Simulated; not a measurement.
# Bands of Ga₂Se₂ monolayer along high-symmetry lines

Ga₂Se₂ monolayer, with a = 3.770 Å in the plane. The plot shows bands computed with PBE (a plane-wave cutoff of 420 eV and 12 × 12 × 1 k-points). Zero is the top of the valence band.

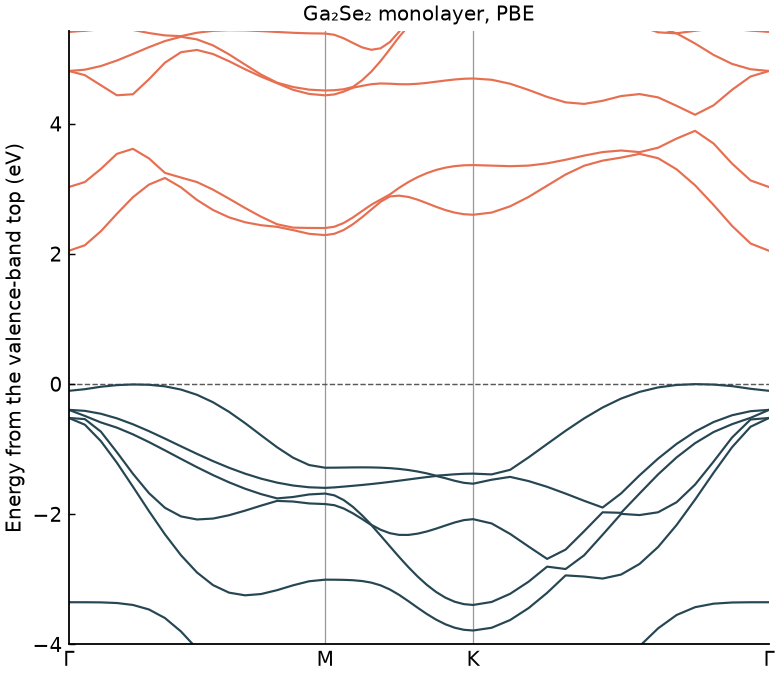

**Where on the path is the highest filled state?** Between Γ and K (about 25 % of the way from Γ). Another maximum, between Γ and M (about 25 % of the way from Γ), lies only 5 meV lower.

**Where is the bottom of the conduction band?** At Γ.

**Is the gap on this path direct, and how large is it?** Indirect, 2.05 eV; the smallest vertical gap is 2.15 eV.

Gaps from PBE tend to fall short of measured ones, often by a third or more. Spin–orbit coupling isn't included.

Measured cost: 18 s on 4 threads of Arm Neoverse V2, shared host (SCF, bands and DOS, PBE-D3(BJ), GaSe, 4 atoms, k-mesh 12×12×1, cutoff 420 eV).
